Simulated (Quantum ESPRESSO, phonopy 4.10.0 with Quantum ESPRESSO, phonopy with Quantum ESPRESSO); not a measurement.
# C, 2 layers: zone-centre modes from displaced atoms

Is this structure of C, 2 layers stable at the zone centre?

Calculated with Quantum ESPRESSO 7.5; DFT PBEsol+D3(BJ), plane waves, GBRV ultrasoft pseudopotentials (first level).

## (1) The starting structure

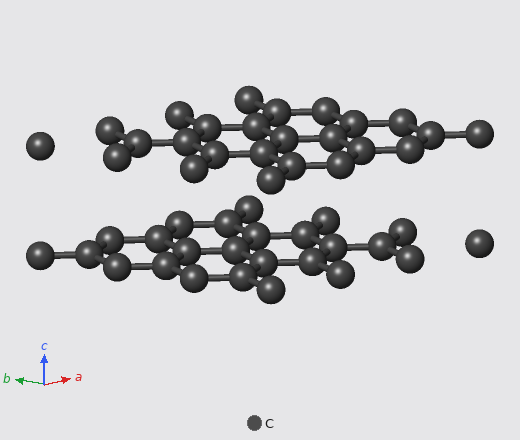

The starting structure, seen from a free direction (carbon dark grey). 3×3×1 cells are drawn. Bonds to atoms that aren't drawn are left out. Some periodic images of atoms are drawn too.

The cell holds 4 atoms: 4 C. Cell: a = 2.460 Å, b = 2.460 Å, c = 18.350 Å, α = 90.0°, β = 90.0°, γ = 120.0°. Vacuum lies along c.

## (2) Relaxing the cell, Quantum ESPRESSO PBEsol+D3(BJ)

A level has its own equilibrium cell, which is sought here; levels that aren't relaxed below take the first one's cell. Plane waves with GBRV ultrasoft potentials: the basis doesn't move with the atoms and converges with the cutoff.

relax.py

```python
import os
import numpy as np
from ase.io import read, write
from ase.calculators.espresso import Espresso, EspressoProfile
from ase.constraints import FixSymmetry
from ase.optimize import BFGS
from ase.filters import FrechetCellFilter

def calculator(label):
    return Espresso(profile=EspressoProfile(command='mpirun -n 8 pw.x -nk 8', pseudo_dir=os.path.abspath('pseudo')), directory=label,
                    pseudopotentials={'C': 'C.upf'}, kpts=(15, 15, 1),
                    input_data=dict(ecutwfc=61.0, ecutrho=366.0, occupations='smearing', smearing='fd', degauss=0.00735, conv_thr=1e-10,
                                    mixing_beta=0.7, electron_maxstep=200, tprnfor=True, tstress=True, vdw_corr='dft-d3', dftd3_version=4))

atoms = read('POSCAR')
atoms.set_constraint(FixSymmetry(atoms, symprec=1e-3))
atoms.calc = calculator('relax')
opt = BFGS(FrechetCellFilter(atoms, mask=[1, 1, 0, 0, 0, 1]), trajectory='relax.traj')
if not opt.run(fmax=0.002, steps=80):
    raise RuntimeError('relaxation not converged')
print('cell', atoms.cell.cellpar().round(4), 'volume per atom', round(atoms.get_volume() / len(atoms), 4))
```

POSCAR

```
C 
 1.0000000000000000
     1.2300000000000000   -2.1304224933097191    0.0000000000000000
     1.2300000000000000    2.1304224933097191    0.0000000000000000
     0.0000000000000000    0.0000000000000000   18.3500000000000014
 C  
   4
Direct
 -0.0000000000000000  0.0000000000000000  0.4087193460490463
  0.3333333333333333  0.6666666666666666  0.4087193460490463
 -0.0000000000000000  0.0000000000000000  0.5912806539509536
  0.6666666666666667  0.3333333333333334  0.5912806539509536
```

Run with:

```bash
> python relax.py
```

What it wrote:

```text
[clock times left out]
Step          Energy          fmax
BFGS:    0     -624.812491        0.033509
BFGS:    1     -624.812523        0.025049
BFGS:    2     -624.812549        0.005440
BFGS:    3     -624.812548        0.003847
BFGS:    4     -624.812548        0.001750
cell [  2.4588   2.4588  18.35    90.      90.     120.    ] volume per atom 24.0193
```

The job ended after 32 s (8 MPI ranks of Arm Neoverse V2, shared host).

Little changed from the start: no atom moved by 0.005 Å and no cell edge by 0.1 %.

Worked out from the results:

| Item | Value |
| --- | --- |
| area per atom | 1.309 Å² |

The cutoff is raised for this step, since the stress converges more slowly than the forces and a low one would shrink the cell.

## (3) Displaced cells, Quantum ESPRESSO PBEsol+D3(BJ) (own cell)

At the zone centre all cells move alike, so single atoms of the unit cell are moved, by 0.02 Å along the few directions that symmetry leaves unlike.

forces.py

```python
import os
import numpy as np
from ase.io import read, write
from ase.calculators.espresso import Espresso, EspressoProfile
from glob import glob

def calculator(label):
    return Espresso(profile=EspressoProfile(command='mpirun -n 8 pw.x -nk 8', pseudo_dir=os.path.abspath('pseudo')), directory=label,
                    pseudopotentials={'C': 'C.upf'}, kpts=(15, 15, 1),
                    input_data=dict(ecutwfc=45.0, ecutrho=270.0, occupations='smearing', smearing='fd', degauss=0.00735, conv_thr=1e-10,
                                    mixing_beta=0.7, electron_maxstep=200, tprnfor=True, tstress=False, vdw_corr='dft-d3', dftd3_version=4))

forces = []
for name in sorted(glob('POSCAR-*')):
    atoms = read(name, format='vasp')
    atoms.calc = calculator(name.replace('POSCAR', 'disp'))
    forces.append(atoms.get_forces())
    print(name, 'energy', round(atoms.get_potential_energy(), 6), 'eV  largest force', round(float(abs(forces[-1]).max()), 5), 'eV/A', flush=True)
np.save('forces.npy', np.array(forces))
```

POSCAR

```
C 
 1.0000000000000000
     1.2294105934864099   -2.1294016112818692    0.0000000000000000
     1.2294105934864099    2.1294016112818692    0.0000000000000000
     0.0000000000000000    0.0000000000000000   18.3499999999999979
 C  
   4
Direct
 -0.0000000000000000  0.0000000000000000  0.4087444000000000
  0.3333333333333333  0.6666666666666666  0.4087129000000000
 -0.0000000000000000  0.0000000000000000  0.5912556000000000
  0.6666666666666666  0.3333333333333333  0.5912871000000000
```

displace.py

```python
import phonopy
from phonopy.interface.calculator import read_crystal_structure, write_supercells_with_displacements

cell, info = read_crystal_structure('POSCAR', interface_mode='vasp')
ph = phonopy.Phonopy(cell, supercell_matrix=[1, 1, 1], primitive_matrix='P')
ph.generate_displacements(distance=0.02, is_diagonal=False)
write_supercells_with_displacements('vasp', ph.supercell, ph.supercells_with_displacements)
ph.save('phonopy_disp.yaml')
print(len(ph.supercells_with_displacements), 'displaced supercells of', len(ph.supercell), 'atoms')
```

Run with:

```bash
> python displace.py
> python forces.py
```

What it wrote:

```text
POSCAR-001 energy -624.794418 eV  largest force 0.96179 eV/A
POSCAR-002 energy -624.801995 eV  largest force 0.33832 eV/A
POSCAR-003 energy -624.801923 eV  largest force 0.3414 eV/A
POSCAR-004 energy -624.794419 eV  largest force 0.93434 eV/A
POSCAR-005 energy -624.801971 eV  largest force 0.33947 eV/A
POSCAR-006 energy -624.801924 eV  largest force 0.34186 eV/A
```

It took 27 s on 8 MPI ranks.

The largest force components lie between 0.34 and 0.96 eV/Å. The forces are taken at 45 Ry, well under the cutoff of the relaxation, so they carry a larger basis error.

## (4) Force constants by phonopy, Quantum ESPRESSO PBEsol+D3(BJ) (own cell)

Forces over shifts give the constants, symmetry fills in the rest, and the drift of the forces is removed so that the acoustic modes vanish at Γ.

phonons.py

```python
import numpy as np
import phonopy

ph = phonopy.load('phonopy_disp.yaml', produce_fc=False, is_nac=False)
f = np.load('forces.npy')
ph.forces = f - f.mean(axis=1, keepdims=True)
ph.produce_force_constants()
ph.symmetrize_force_constants()
ph.run_qpoints([[0, 0, 0]])
print('THz', np.round(ph.qpoints.frequencies[0], 3))
ph.set_irreps([0, 0, 0], degeneracy_tolerance=0.05)
ph.show_irreps()
```

Run with:

```bash
> python phonons.py
```

What it wrote:

```text
THz [-0.     0.     0.     0.813  0.813  2.432 26.218 26.284 47.172 47.172
 47.217 47.217]

-------------------------------
  Irreducible representations
-------------------------------
q-point: [0. 0. 0.]
Point group: -3m
Point group at q-point: -3m

Original rotation matrices:

     1         2         3         4         5         6
 --------  --------  --------  --------  --------  --------
  1  0  0  -1  0  0   0 -1  0   0  1  0  -1  1  0   1 -1  0
  0  1  0   0 -1  0   1 -1  0  -1  1  0  -1  0  0   1  0  0
  0  0  1   0  0 -1   0  0  1   0  0 -1   0  0  1   0  0 -1

     7         8         9        10        11        12
 --------  --------  --------  --------  --------  --------
  0  1  0   0 -1  0   1 -1  0  -1  1  0  -1  0  0   1  0  0
  1  0  0  -1  0  0   0 -1  0   0  1  0  -1  1  0   1 -1  0
  0  0 -1   0  0  1   0  0 -1   0  0  1   0  0 -1   0  0  1

Transformation matrix:

 1.000 -0.000  0.000
-0.000  1.000  0.000
 0.000  0.000  1.000

Rotation matrices after transformation matrix:

     E         i        C3        S6        C3        S6
 --------  --------  --------  --------  --------  --------
  1  0  0  -1  0  0   0 -1  0   0  1  0  -1  1  0   1 -1  0
  0  1  0   0 -1  0   1 -1  0  -1  1  0  -1  0  0   1  0  0
  0  0  1   0  0 -1   0  0  1   0  0 -1   0  0  1   0  0 -1

    C2'       sgd       C2'       sgd       C2'       sgd
 --------  --------  --------  --------  --------  --------
  0  1  0   0 -1  0   1 -1  0  -1  1  0  -1  0  0   1  0  0
  1  0  0  -1  0  0   0 -1  0   0  1  0  -1  1  0   1 -1  0
  0  0 -1   0  0  1   0  0 -1   0  0  1   0  0 -1   0  0  1

Character table:

  1 (   0.000): Not found. Try adjusting tolerance value in IRREPS.
    ( 3,   0.0) ( 3, 180.0) ( 0,   0.0) ( 0,   0.0) ( 0,   0.0) ( 0,   0.0)
    ( 1, 180.0) ( 1,   0.0) ( 1, 180.0) ( 1,   0.0) ( 1, 180.0) ( 1,   0.0)

  4 (   0.813): Eg
    ( 2,   0.0) ( 2,   0.0) ( 1, 180.0) ( 1, 180.0) ( 1, 180.0) ( 1, 180.0)
    ( 0,   0.0) ( 0,   0.0) ( 0,   0.0) ( 0,   0.0) ( 0,   0.0) ( 0,   0.0)

  6 (   2.432): A1g
    ( 1,   0.0) ( 1,   0.0) ( 1,   0.0) ( 1,   0.0) ( 1,   0.0) ( 1,   0.0)
    ( 1,   0.0) ( 1,   0.0) ( 1,   0.0) ( 1,   0.0) ( 1,   0.0) ( 1,   0.0)

  7 (  26.218): A1g
    ( 1,   0.0) ( 1,   0.0) ( 1,   0.0) ( 1,   0.0) ( 1,   0.0) ( 1,   0.0)
    ( 1,   0.0) ( 1,   0.0) ( 1,   0.0) ( 1,   0.0) ( 1,   0.0) ( 1,   0.0)

  8 (  26.284): A2u
    ( 1,   0.0) ( 1, 180.0) ( 1,   0.0) ( 1, 180.0) ( 1,   0.0) ( 1, 180.0)
    ( 1, 180.0) ( 1,   0.0) ( 1, 180.0) ( 1,   0.0) ( 1, 180.0) ( 1,   0.0)

  9 (  47.172): Not found. Try adjusting tolerance value in IRREPS.
    ( 4,   0.0) ( 0,   0.0) ( 2, 180.0) ( 0,   0.0) ( 2, 180.0) ( 0,   0.0)
    ( 0,   0.0) ( 0,   0.0) ( 0,   0.0) ( 0,   0.0) ( 0,   0.0) ( 0,   0.0)
```

Worked out from the results:

- highest optical zone-centre mode (no LO-TO term): 1575 cm⁻¹
- lowest optical zone-centre mode: 27.12 cm⁻¹

No LO-TO term; unit eigenvectors of the mass-weighted matrix. Modes at Γ:

| mode | frequency (cm⁻¹) |
| --- | --- |
| 1 | 0.0 |
| 2 | 0.0 |
| 3 | 0.0 |
| 4 | 27.1 |
| 5 | 27.1 |
| 6 | 81.1 |
| 7 | 874.5 |
| 8 | 876.8 |
| 9 | 1573.5 |
| 10 | 1573.5 |
| 11 | 1575.0 |
| 12 | 1575.0 |

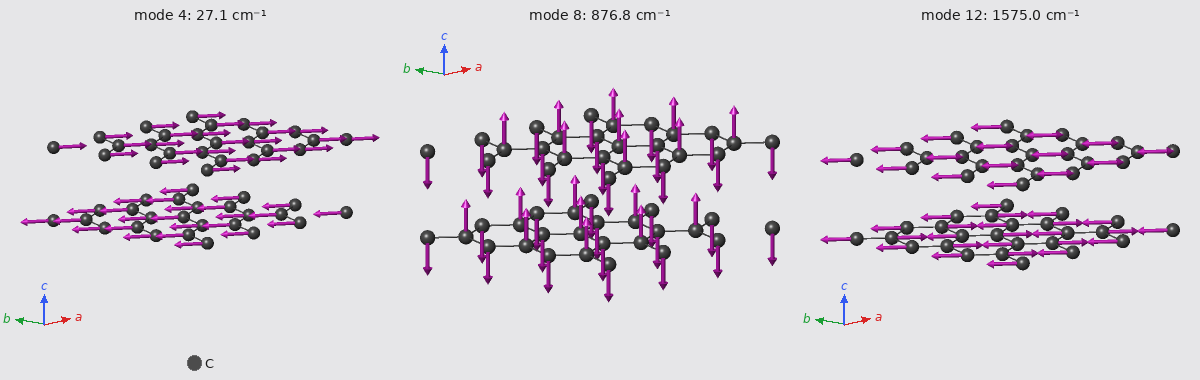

Displacement patterns of modes 4, 8 and 12 at Γ; arrows are exaggerated. Bonds to atoms that aren't drawn are left out. 3×3×1 cells are drawn. Some periodic images of atoms are drawn too.

The lowest optical mode at Γ lies at 27 cm⁻¹. The 3 lowest optical modes, in which whole layers slide or breathe, lie at 27 and 81 cm⁻¹.

## (5) Relaxing the cell, Quantum ESPRESSO PBEsol+D2

A level has its own equilibrium cell, which is sought here; levels that aren't relaxed below take the first one's cell. Plane waves with GBRV ultrasoft potentials: the basis doesn't move with the atoms and converges with the cutoff.

The potential files stay those of the level before.

This step: DFT PBEsol+D2, plane waves, GBRV ultrasoft pseudopotentials (Quantum ESPRESSO 7.5).

Edit relax.py of step 2 so:

```diff
@@ -12,3 +12,3 @@
                     input_data=dict(ecutwfc=61.0, ecutrho=366.0, occupations='smearing', smearing='fd', degauss=0.00735, conv_thr=1e-10,
-                                    mixing_beta=0.7, electron_maxstep=200, tprnfor=True, tstress=True, vdw_corr='dft-d3', dftd3_version=4))
+                                    mixing_beta=0.7, electron_maxstep=200, tprnfor=True, tstress=True, vdw_corr='grimme-d2'))
```

POSCAR is that of step 3.

Run with:

```bash
> python relax.py
```

What it wrote:

```text
[banners, grids, parts of the stress and lines that vanish by symmetry left out]
[clock times left out]
Step          Energy          fmax
BFGS:    0     -624.861652        0.052026
BFGS:    1     -624.861821        0.051799
BFGS:    2     -624.865516        0.186795
BFGS:    3     -624.866864        0.220079
[...]
BFGS:    7     -624.880098        0.006079
BFGS:    8     -624.880114        0.001032
cell [  2.4571   2.4571  18.35    90.      90.     120.    ] volume per atom 23.9855
```

It took 51 s on 8 MPI ranks.

Relaxation path:

| step | energy less that of the first step (eV) | largest force (eV/Å) | volume (Å³) |
| --- | --- | --- | --- |
| 1 | 0.0000 | 0.0520 | 96.08 |
| 2 | -0.0002 | 0.0518 | 96.06 |
| 3 | -0.0039 | 0.0520 | 95.47 |
| 4 | -0.0052 | 0.0495 | 95.37 |
| 5 | -0.0122 | 0.0092 | 95.06 |
| 6 | -0.0157 | 0.0102 | 95.37 |
| 7 | -0.0184 | 0.0078 | 95.93 |
| 8 | -0.0184 | 0.0038 | 95.96 |
| 9 | -0.0185 | 0.0010 | 95.94 |

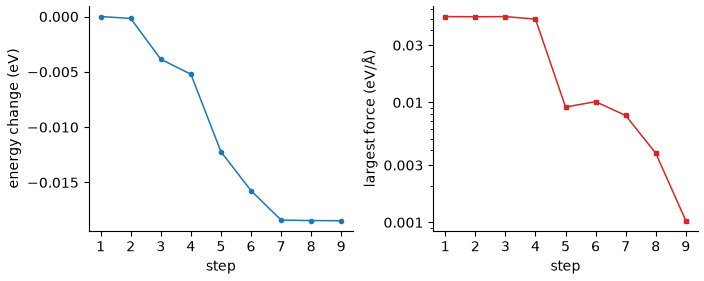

Energy and largest force along the relaxation.

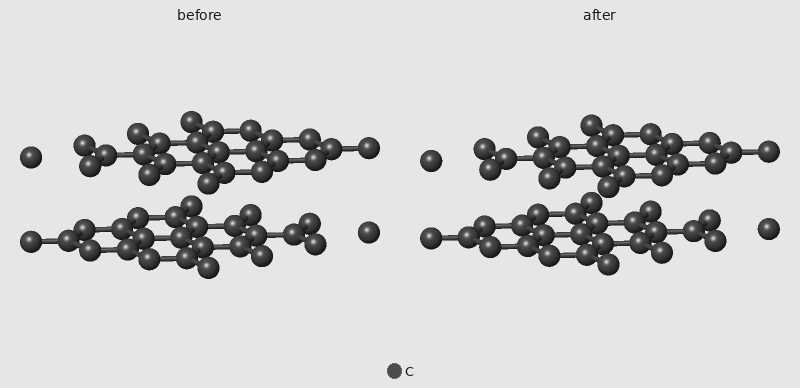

The structure before and after the relaxation, drawn at the same scale. Bonds to atoms that aren't drawn are left out.

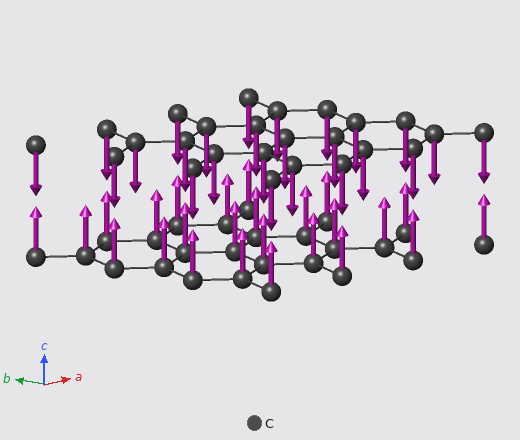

Displacements in the relaxation, exaggerated, measured against the changing cell; the longest in the cell stands for 0.14 Å. Bonds to atoms that aren't drawn are left out. 3×3×1 cells are drawn. Some periodic images of atoms are drawn too.

| cell as run | before | after | change |
| --- | --- | --- | --- |
| a (Å) | 2.459 | 2.457 | -0.1 % |
| b (Å) | 2.459 | 2.457 | -0.1 % |

The atoms that moved most (Å, along periodic axes as changes of fractional coordinates times the final cell, across vacuum about the mean position):

| atom | dx | dy | dz | length |
| --- | --- | --- | --- | --- |
| C3 | 0.000 | 0.000 | -0.138 | 0.138 |
| C1 | 0.000 | 0.000 | 0.138 | 0.138 |
| C2 | 0.000 | 0.000 | 0.138 | 0.138 |
| C4 | 0.000 | 0.000 | -0.138 | 0.138 |

Final coordinates:

```
CELL_PARAMETERS angstrom
1.22854 -2.12790 0.00000
1.22854 2.12790 0.00000
0.00000 0.00000 18.35000
ATOMIC_POSITIONS crystal
C 0.00000 0.00000 0.41627
C 0.33333 0.66667 0.41622
C 0.00000 0.00000 0.58373
C 0.66667 0.33333 0.58378
```

Worked out from the results:

```yaml
area_per_atom: 1.307 Å²
```

The cutoff is raised for this step, since the stress converges more slowly than the forces and a low one would shrink the cell.

## (6) Displaced cells, Quantum ESPRESSO PBEsol+D2 (own cell)

Edit forces.py of step 3 so:

```diff
@@ -10,3 +10,3 @@
                     input_data=dict(ecutwfc=45.0, ecutrho=270.0, occupations='smearing', smearing='fd', degauss=0.00735, conv_thr=1e-10,
-                                    mixing_beta=0.7, electron_maxstep=200, tprnfor=True, tstress=False, vdw_corr='dft-d3', dftd3_version=4))
+                                    mixing_beta=0.7, electron_maxstep=200, tprnfor=True, tstress=False, vdw_corr='grimme-d2'))
```

POSCAR

```
C 
 1.0000000000000000
     1.2285442864469502   -2.1279011234745706    0.0000000000000000
     1.2285442864469502    2.1279011234745706    0.0000000000000000
     0.0000000000000000    0.0000000000000000   18.3499999999999979
 C  
   4
Direct
 -0.0000000000000000  0.0000000000000000  0.4162661000000000
  0.3333333333333333  0.6666666666666666  0.4162169000000000
 -0.0000000000000000  0.0000000000000000  0.5837339000000000
  0.6666666666666667  0.3333333333333334  0.5837831000000000
```

displace.py is that of step 3.

Run with:

```bash
> python displace.py
> python forces.py
```

What it wrote:

```text
POSCAR-001 energy -624.861839 eV  largest force 0.97986 eV/A
POSCAR-002 energy -624.869571 eV  largest force 0.34063 eV/A
POSCAR-003 energy -624.869605 eV  largest force 0.33892 eV/A
POSCAR-004 energy -624.861836 eV  largest force 0.9515 eV/A
POSCAR-005 energy -624.869604 eV  largest force 0.33939 eV/A
POSCAR-006 energy -624.869556 eV  largest force 0.34165 eV/A
```

The job ended after 27 s (8 MPI ranks; 3.4 min of CPU time).

The largest force components lie between 0.34 and 0.98 eV/Å. The forces are taken at 45 Ry, well under the cutoff of the relaxation, so they carry a larger basis error.

(Continued in part 2 of 2.)

[Host names and launcher messages were left out of these logs when they were recorded.]

[Logs are printed without paths, hosts, clocks, repeated set-up lines and the standing remarks that a program may print on its own settings, such as how far it seeks lower states.]

[Hosts, paths, dates, database ids (printed as entryN), source tags and the programs' standing remarks are cut or masked in the printed files.]
